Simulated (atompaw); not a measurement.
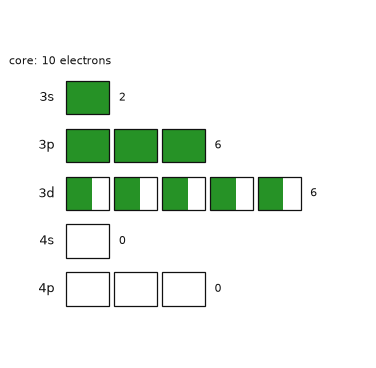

The valence shells of the reference configuration: a box for each of the 2l + 1 orbitals, shaded by the share of the shell that is filled, with the electron count at the right.

**Pseudopotential generation for Fe**

- system: iron (Fe, Z = 26), core [Ne], reference valence 3s2 3p6 3d6 4s0 4p0 (an ion of charge +2), valence charge 16.
- method: PAW (atompaw) potential, PBE, scalar-relativistic, made with atompaw 4.2.0.5

## The input
```
Fe 26
GGA-PBE scalarrelativistic loggrid 1500 logderivrange -10 5 376
4 4 3 0 0 0
4 0 0
4 1 0
3 2 6
0 0 0
c
c
v
v
c
v
v
v
2
1.80 1.45 1.40 1.30
n
n
y
-0.75
n
custom rrkj gramschmidtortho sinc
3 0 vpsmatchnc
1.00
1.80
1.05
1.50
1.80
1.80
```

The lines that ask for output files, and the closing END, are left off the end of the input.

Hardware: 1 CPU thread, shared host.

Command:
```bash
atompaw < Fe.input > Fe.log
```

## Output
```
 Completed calculations for Fe (AE)

 Exchange-correlation type: GGA, Perdew-Burke-Ernzerhof

 Radial integration grid is logarithmic
 r0 =   3.1899155E-04 h =   8.2937802E-03   n =      1500 rmax =   8.0000000E+01

 Scalar relativistic calculation

 AEatom converged in  23 iterations
   nz     =  26.00
   delta  =       3.867453594446E-17

 All Electron Orbital energies:
  n  l      occupancy      energy
  1  0      2.0000000E+00 -5.1578379E+02
  2  0      2.0000000E+00 -6.1586272E+01
  3  0      2.0000000E+00 -8.2665153E+00
  4  0      0.0000000E+00 -1.4845322E+00
  2  1      6.0000000E+00 -5.2675796E+01
  3  1      6.0000000E+00 -5.7706739E+00
  4  1      0.0000000E+00 -1.0507699E+00
  3  2      6.0000000E+00 -1.8901758E+00

 Total energy
   Total                    :    -2543.06706995603918

 ---
 Completed calculations for Fe (SC)

 Exchange-correlation type: GGA, Perdew-Burke-Ernzerhof

 Radial integration grid is logarithmic
 r0 =   3.1899155E-04 h =   8.2937802E-03   n =      1500 rmax =   8.0000000E+01

 Scalar relativistic calculation

 SCatom converged in   1 iterations
   nz     =  26.00
   delta  =       9.771710483132E-18

 Valence Electron Orbital energies:
  n  l      occupancy      energy
   3  0      2.0000000E+00 -8.2665153E+00
   4  0      0.0000000E+00 -1.4845322E+00
   3  1      6.0000000E+00 -5.7706739E+00
   4  1      0.0000000E+00 -1.0507699E+00
   3  2      6.0000000E+00 -1.8901758E+00

 Total energy
   Total                    :    -2543.06706995853528
   Valence                  :     -326.77232632966303

 PAW parameters:
       lmax =            2
         rc =    1.8068708301055161
        irc =         1043
   rc_shape =    1.4563244377748168
    rc_vloc =    1.4087929072778054
    rc_core =    1.3074408448104506
   Vloc: VPS match (norm-conservation) with l= 3;e=   0.0000E+00
   Projector type: RRKJ pseudization + Gram-Schmidt ortho.
   Sinc^2 compensation charge shape zeroed at   1.4563E+00

 Number of basis functions     6
 No.   n  nodes  l      Energy         Cp coeff         Occ
  1    3    2    0   -0.8266515E+01  0.1000000E+01  0.2000000E+01
  2    4    3    0   -0.1484532E+01  0.1018449E+01  0.0000000E+00
  3    3    1    1   -0.5770674E+01  0.1000000E+01  0.6000000E+01
  4    4    2    1   -0.1050770E+01 -0.4300579E+00  0.0000000E+00
  5    3    0    2   -0.1890176E+01  0.1000000E+01  0.6000000E+01
  6  999    1    2   -0.7500000E+00  0.7987889E+00  0.0000000E+00

 Eigenvalues of overlap operator (in the basis of projectors):
    1       -1.76908896E+00
    2       -2.08757987E-02
    3        3.21608439E-01
    4        6.89272406E+00
    5        6.21806216E+01
    6        1.08554066E+02

The overlap operator has at least one negative eigenvalue!
It might be not positive definite...
Program is stopping.
This probably means that your projectors are too similar
or that your PAW basis is incomplete.
Advice: try to change your input parameters (f.i. : reference energies).
```

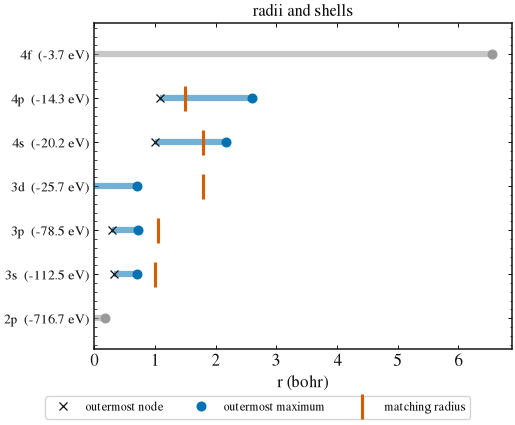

Outer shells of the all-electron reference atom: each bar runs from the outermost node (or the nucleus) to the outermost maximum of u(r); the tick is the radius chosen for the pseudo-wave. Shells without a tick have no pseudo-wave of their own. Levels, nodes and maxima are from ld1.x, scalar-relativistic.

- Radii against the shells: 3s: 1.00 bohr, outside the maximum; 3p: 1.05 bohr, outside the maximum; 3d: 1.80 bohr, outside the maximum; 4s: 1.80 bohr, between node and maximum; 4p: 1.50 bohr, between node and maximum.

## Outcome

| quantity | value |
| --- | --- |
| outcome | ended with an error |
| wall time | 1.9 s |

## What went wrong

The generator stopped with the message “atompaw: The overlap operator has at least one negative eigenvalue!”. In words: the overlap operator built from these waves and projectors is not positive definite.
